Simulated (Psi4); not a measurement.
Frequency calculation of GeO (part 1 of 3)

GeO, computed with B3LYP/6-31G*, RKS, dispersion D3(BJ) (Psi4 1.11).

The geometry was optimised with B3LYP/6-31G*.

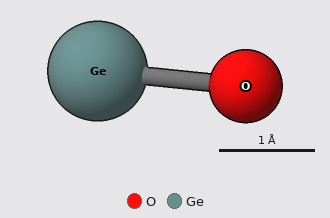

Figure 1. The input geometry (ball-and-stick view, seen at a tilt). Sticks mark near contacts. Bond lengths as drawn: Ge–O 1.64 Å.

**Input file (input.inp)**
```
memory 1600 mb

molecule {
  0 1
  O
  Ge 1 r2

  r2 = 1.63587
}

set {
  basis 6-31G*
  t 298.15
  rotational_symmetry_number 1
  df_basis_scf def2-universal-jkfit
}

E = frequency('b3lyp-d3bj')
```

Run on 1 thread of AMD EPYC (Zen 3), 24 GiB of memory available, shared host.

Run as:
```bash
psi4 -i input.inp -o input.out -n 1
```

**Output**
```
Psi4 1.11 release

         ----------------------------------------------------------
                                   FINDIF
         ----------------------------------------------------------

  Using finite-differences of gradients to determine vibrational frequencies and
  normal modes. Resulting frequencies are only valid at stationary points.
    Generating geometries for use with 3-point formula.
    Displacement size will be 5.00e-03.
    Number of atoms is 2.
    Number of irreps is 4.
    Number of SALCs is 3.
    Translations projected? 1. Rotations projected? 0.
    Index of SALCs per irrep:
      1 :  0
      2 :
      3 :  1
      4 :  2
    Number of SALCs per irrep:
      Irrep 1: 1
      Irrep 2: 0
      Irrep 3: 1
      Irrep 4: 1
    Number of geometries (including reference) is 5.
    Number of displacements per irrep:
      Irrep 1: 2
      Irrep 2: 0
      Irrep 3: 1
      Irrep 4: 1
 5 displacements needed ...

  //>>>>>>>>>>>>>>>>>>>>>>>>>>>>>>>>>>>//
  //    FiniteDifference Computations  //
  //<<<<<<<<<<<<<<<<<<<<<<<<<<<<<<<<<<<//

    -----------------------------------------------------------------------
                               Psi4 1.11 release

    h
    h
    h

    -----------------------------------------------------------------------

    Memory:     1.5 GiB
    Threads:    1
                ecpint, einsums, f̶o̶r̶t̶e̶, gauxc, gcp, g̶d̶m̶a̶, geometric, g̶p̶u̶_̶d̶f̶c̶c̶,
                i̶n̶t̶e̶g̶r̶a̶t̶o̶r̶x̶x̶, i̶p̶i̶, libefp, m̶d̶i̶, m̶p̶2̶d̶, m̶r̶c̶c̶, ooo,
                o̶p̶e̶n̶f̶e̶r̶m̶i̶o̶n̶p̶s̶i̶4̶, pcmsolver, p̶s̶i̶4̶f̶o̶c̶k̶c̶i̶, p̶s̶i̶x̶a̶s̶,
                p̶y̶e̶i̶n̶s̶u̶m̶s̶, r̶e̶s̶p̶, s̶i̶m̶i̶n̶t̶, s̶n̶s̶m̶p̶2̶,
                v̶2̶r̶d̶m̶_̶c̶a̶s̶s̶c̶f̶

gradient() will perform analytic gradient computation.

   => Loading Basis Set <=

    Name: 6-31G*
    Role: ORBITAL
    Keyword: BASIS

   => B3LYP-D3(BJ): Empirical Dispersion <=

        s6 =       1.000000
        s8 =       1.988900
        a1 =       0.398100
        a2 =       4.421100

         ---------------------------------------------------------
                                   SCF
                              RKS Reference
                        1 Threads,   1525 MiB Core
         ---------------------------------------------------------

  ==> Geometry <==

    Molecular point group: c2v
    Full point group: C_inf_v

    Geometry (in Bohr), charge = 0, multiplicity = 1:

       Center              X                  Y                   Z               Mass
    ------------   -----------------  -----------------  -----------------  -----------------
         O            0.000000000000     0.000000000000    -2.541435594030    15.994914619570
         GE           0.000000000000     0.000000000000     0.549910682823    73.921177761000

  Running in c2v symmetry.

  Rotational constants: A = ************  B =      0.47906  C =      0.47906 [cm^-1]
  Rotational constants: A = ************  B =  14361.71302  C =  14361.71302 [MHz]
  Nuclear repulsion =   82.811816300512874

  Charge       = 0
  Multiplicity = 1
  Electrons    = 40
  Nalpha       = 20
  Nbeta        = 20

  ==> Algorithm <==

  SCF Algorithm Type is DF.
  DIIS enabled.
  MOM disabled.
  Fractional occupation disabled.
  Guess Type is SAD.
  Energy threshold   = 1.00e-08
  Density threshold  = 1.00e-08
  Integral threshold = 1.00e-12

  ==> Primary Basis <==

  Basis Set: 6-31G*
    Blend: 6-31G*
    Number of shells: 18
    Number of basis functions: 50
    Number of Cartesian functions: 50
    Spherical Harmonics?: false
    Max angular momentum: 2

  ==> DFT Potential <==

   => LibXC <=

    Version 7.1.2

   => Composite Functional: B3LYP-D3BJ2B <=

    B3LYP-d3bj2b Hyb-GGA Exchange-Correlation Functional

    Deriv               =              1
    GGA                 =           TRUE
    Meta                =          FALSE

    Exchange Hybrid     =           TRUE
    MP2 Hybrid          =          FALSE

   => Exchange Functionals <=

    0.0800   Slater exchange
    0.7200         Becke 88

   => Exact (HF) Exchange <=

    0.2000               HF

   => Correlation Functionals <=

    0.1900   Vosko, Wilk & Nusair (VWN5_RPA)
    0.8100   Lee, Yang & Parr

   => LibXC Density Thresholds  <==

    XC_HYB_GGA_XC_B3LYP:  1.00E-15

   => Molecular Quadrature <=

    Radial Scheme          =       TREUTLER
    Pruning Scheme         =           NONE
    Nuclear Scheme         =       TREUTLER

    Blocking Scheme        =         OCTREE
    BS radius alpha        =              1
    Pruning alpha          =              1
    Radial Points          =             75
    Spherical Points       =            302
    Total Points           =          43189
    Total Blocks           =            401
    Max Points             =            253
    Max Functions          =             50
    Weights Tolerance      =       1.00E-15

   => Loading Basis Set <=

    Name: DEF2-UNIVERSAL-JKFIT
    Role: JKFIT
    Keyword: DF_BASIS_SCF

  ==> Integral Setup <==

  DFHelper Memory: AOs need 0.011 GiB; user supplied 1.067 GiB.
  SCF_SUBTYPE=INCORE selected. In-core MEM_DF algorithm will be used.
  Using in-core AOs.

  ==> MemDFJK: Density-Fitted J/K Matrices <==

    J tasked:                   Yes
    K tasked:                   Yes
    wK tasked:                   No
    Memory [MiB]:              1092
    Algorithm:                 Core
    Schwarz Cutoff:           1E-12
    Mask sparsity (%):       0.4000
    Fitting Condition:        1E-10

   => Auxiliary Basis Set <=

  Basis Set: DEF2-UNIVERSAL-JKFIT
    Blend: DEF2-UNIVERSAL-JKFIT
    Number of shells: 85
    Number of basis functions: 464
    Number of Cartesian functions: 464
    Spherical Harmonics?: false
    Max angular momentum: 5

  Cached 100.0% of DFT collocation blocks in 0.051 [GiB].

  Minimum eigenvalue in the overlap matrix is 6.0984570604E-04.
  Reciprocal condition number of the overlap matrix is 1.1220871884E-04.
    Using symmetric orthogonalization.

  ==> Pre-Iterations <==

  SCF Guess: Superposition of Atomic Densities via on-the-fly atomic UHF (no occupation information).

   -------------------------
    Irrep   Nso     Nmo
   -------------------------
     A1        26      26
     A2         4       4
     B1        10      10
     B2        10      10
   -------------------------
    Total      50      50
   -------------------------

  ==> Iterations <==

                           Total Energy        Delta E     RMS |[F,P]|

   @DF-RKS iter SAD: -2148.29361687834489   -2.14829e+03   0.00000e+00
   @DF-RKS iter   1: -2150.66287623311882   -2.36926e+00   9.53295e-02 DIIS/ADIIS
   @DF-RKS iter   2: -2148.53893329615494    2.12394e+00   1.59616e-01 ADIIS
   @DF-RKS iter   3: -2151.88321688316137   -3.34428e+00   2.70893e-02 DIIS/ADIIS
   @DF-RKS iter   4: -2151.32058598990443    5.62631e-01   4.14649e-02 DIIS/ADIIS
   @DF-RKS iter   5: -2151.98796351199780   -6.67378e-01   7.90405e-03 DIIS/ADIIS
   @DF-RKS iter   6: -2151.99527048280197   -7.30697e-03   7.54557e-04 DIIS/ADIIS
   @DF-RKS iter   7: -2151.99544409151713   -1.73609e-04   7.12265e-05 DIIS
   @DF-RKS iter   8: -2151.99544634175118   -2.25023e-06   7.82132e-06 DIIS
   @DF-RKS iter   9: -2151.99544636659084   -2.48397e-08   9.85891e-07 DIIS
   @DF-RKS iter  10: -2151.99544636691053   -3.19687e-10   1.21134e-07 DIIS
   @DF-RKS iter  11: -2151.99544636691735   -6.82121e-12   5.96320e-09 DIIS
  Energy and wave function converged.

  ==> Post-Iterations <==

   Electrons on quadrature grid:
      Ntotal   =   40.0000061291 ; deviation = 6.129e-06

    Orbital Energies [Eh]
    ---------------------

    Doubly Occupied:

       1A1  -398.778944     2A1   -49.835881     1B1   -44.361317
       1B2   -44.361317     3A1   -44.357799     4A1   -19.145403
       5A1    -6.260438     2B1    -4.433206     2B2    -4.433206
       6A1    -4.424534     7A1    -1.239744     8A1    -1.236531
       1A2    -1.236531     3B1    -1.230065     3B2    -1.230065
       9A1    -0.911593    10A1    -0.462228     4B1    -0.312108
       4B2    -0.312108    11A1    -0.302364

    Virtual:

       5B1    -0.078790     5B2    -0.078790    12A1     0.034456
      13A1     0.100423     6B1     0.180006     6B2     0.180006
      14A1     0.296845    15A1     0.439355     2A2     0.439355
       7B1     0.521896     7B2     0.521896    16A1     0.719187
       8B2     1.005521     8B1     1.005521    17A1     1.026646
      18A1     1.079619    19A1     1.306294     3A2     1.828841
      20A1     1.828844     9B1     1.971088     9B2     1.971088
      21A1     2.359459    22A1     3.255669     4A2     3.255669
      10B2     3.305933    10B1     3.305933    23A1     3.443621
      24A1     3.738722    25A1     3.907526    26A1    86.654268

    Final Occupation by Irrep:
             A1    A2    B1    B2
    DOCC [    11,    1,    4,    4 ]
    NA   [    11,    1,    4,    4 ]
    NB   [    11,    1,    4,    4 ]

  @DF-RKS Final Energy: -2151.99544636691735

   => Energetics <=

    Nuclear Repulsion Energy =             82.8118163005128736
    One-Electron Energy =               -3162.2616591278556371
    Two-Electron Energy =                 997.9315034822972166
    DFT Exchange-Correlation Energy =     -70.4758230976692346
    Empirical Dispersion Energy =          -0.0012839242028713
    VV10 Nonlocal Energy =                  0.0000000000000000
    Total Energy =                      -2151.9954463669173492

Computation Completed

Properties will be evaluated at   0.000000,   0.000000,   0.000000 [a0]

Properties computed using the SCF density matrix

 Multipole Moments:

 ------------------------------------------------------------------------------------
     Multipole            Electronic (a.u.)      Nuclear  (a.u.)        Total (a.u.)
 ------------------------------------------------------------------------------------

 L = 1.  Multiply by 2.5417464519 to convert [e a0] to [Debye]
 Dipole X            :          0.0000000            0.0000000            0.0000000
 Dipole Y            :          0.0000000            0.0000000            0.0000000
 Dipole Z            :          3.8961466           -2.7343429            1.1618037
 Magnitude           :                                                    1.1618037

 ------------------------------------------------------------------------------------

	total time  =          2 seconds =       0.03 minutes

         ------------------------------------------------------------
                                   SCF GRAD
         ------------------------------------------------------------

  ==> Geometry <==

    Molecular point group: c2v
    Full point group: C_inf_v

    Geometry (in Bohr), charge = 0, multiplicity = 1:

       Center              X                  Y                   Z               Mass
    ------------   -----------------  -----------------  -----------------  -----------------
         O            0.000000000000     0.000000000000    -2.541435594030    15.994914619570
         GE           0.000000000000     0.000000000000     0.549910682823    73.921177761000

  Nuclear repulsion =   82.811816300512874

  ==> Basis Set <==

  Basis Set: 6-31G*
    Blend: 6-31G*
    Number of shells: 18
    Number of basis functions: 50
    Number of Cartesian functions: 50
    Spherical Harmonics?: false
    Max angular momentum: 2

  ==> DFJKGrad: Density-Fitted SCF Gradients <==

    Gradient:                    1
    J tasked:                  Yes
    K tasked:                  Yes
    wK tasked:                  No
    Integrals threads:           1
    Memory [MiB]:             1144
    Schwarz Cutoff:          1E-12
    Fitting Condition:       1E-10

   => Auxiliary Basis Set <=

  Basis Set: DEF2-UNIVERSAL-JKFIT
    Blend: DEF2-UNIVERSAL-JKFIT
    Number of shells: 85
    Number of basis functions: 464
    Number of Cartesian functions: 464
    Spherical Harmonics?: false
    Max angular momentum: 5

   => Molecular Quadrature <=

    Radial Scheme          =       TREUTLER
    Pruning Scheme         =           NONE
    Nuclear Scheme         =       TREUTLER

    Blocking Scheme        =         OCTREE
    BS radius alpha        =              1
    Pruning alpha          =              1
    Radial Points          =             75
    Spherical Points       =            302
    Total Points           =          43189
    Total Blocks           =            401
    Max Points             =            253
    Max Functions          =             50
    Weights Tolerance      =       1.00E-15

  -Total Gradient:
     Atom            X                  Y                   Z
    ------   -----------------  -----------------  -----------------
       1        0.000000000000    -0.000000000000    -0.000007716586
       2       -0.000000000000    -0.000000000000     0.000035708006

	total time  =          0 seconds =       0.00 minutes

    Psi4 run time: 0:00:02.15

    -----------------------------------------------------------------------
                               Psi4 1.11 release

    h
    h
    h

    -----------------------------------------------------------------------

    Memory:     1.5 GiB
    Threads:    1
                ecpint, einsums, f̶o̶r̶t̶e̶, gauxc, gcp, g̶d̶m̶a̶, geometric, g̶p̶u̶_̶d̶f̶c̶c̶,
                i̶n̶t̶e̶g̶r̶a̶t̶o̶r̶x̶x̶, i̶p̶i̶, libefp, m̶d̶i̶, m̶p̶2̶d̶, m̶r̶c̶c̶, ooo,
                o̶p̶e̶n̶f̶e̶r̶m̶i̶o̶n̶p̶s̶i̶4̶, pcmsolver, p̶s̶i̶4̶f̶o̶c̶k̶c̶i̶, p̶s̶i̶x̶a̶s̶,
                p̶y̶e̶i̶n̶s̶u̶m̶s̶, r̶e̶s̶p̶, s̶i̶m̶i̶n̶t̶, s̶n̶s̶m̶p̶2̶,
                v̶2̶r̶d̶m̶_̶c̶a̶s̶s̶c̶f̶

gradient() will perform analytic gradient computation.

  ==> Geometry <==

    Molecular point group: c2v
    Full point group: C_inf_v

    Geometry (in Bohr), charge = 0, multiplicity = 1:

       Center              X                  Y                   Z               Mass
    ------------   -----------------  -----------------  -----------------  -----------------
         O            0.000000000000     0.000000000000    -2.542569154696    15.994914619570
         GE           0.000000000000     0.000000000000     0.550155960382    73.921177761000

  Running in c2v symmetry.

  Rotational constants: A = ************  B =      0.47863  C =      0.47863 [cm^-1]
  Rotational constants: A = ************  B =  14348.91003  C =  14348.91003 [MHz]
  Nuclear repulsion =   82.774896078514331

  Charge       = 0
  Multiplicity = 1
  Electrons    = 40
  Nalpha       = 20
  Nbeta        = 20

   => Molecular Quadrature <=

    Radial Scheme          =       TREUTLER
    Pruning Scheme         =           NONE
    Nuclear Scheme         =       TREUTLER
```

Time and hardware: the Psi4 run behind this (2 atoms in its input) took 12 s (wall time) on one thread of AMD EPYC 7B13 (Zen 3). The machine was shared, so the time is rough.
